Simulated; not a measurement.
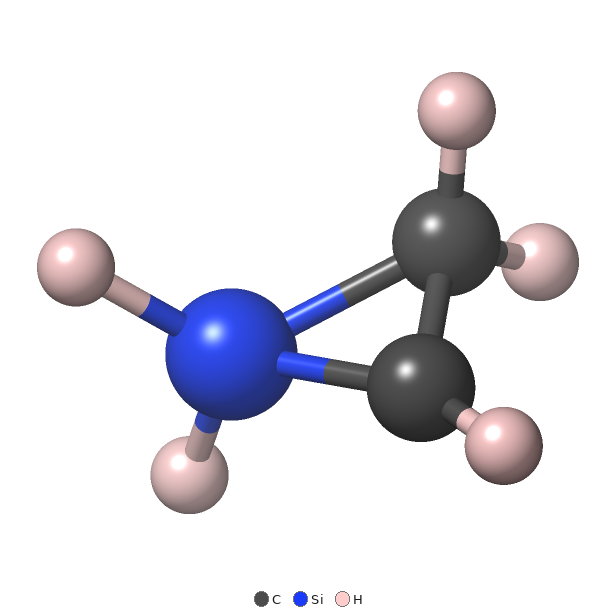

State: neutral, doublet. Computed geometry: PBE0-D4/def2-TZVP optimisation. No frequency run is at hand to confirm it as a minimum. Properties computed with UKS B3LYP-D4/def2-TZVPP.

Give the ⟨S²⟩ of the determinant at this level.

Answer. 0.755.

Give the dispersion correction at this level.

Answer. −20.4 kJ/mol.

The B3LYP-D4/def2-TZVPP run behind this (8 atoms in its input) took 1.4 s of wall time on 2 threads of AMD EPYC 9R45. The host was shared, and the program was a development build.
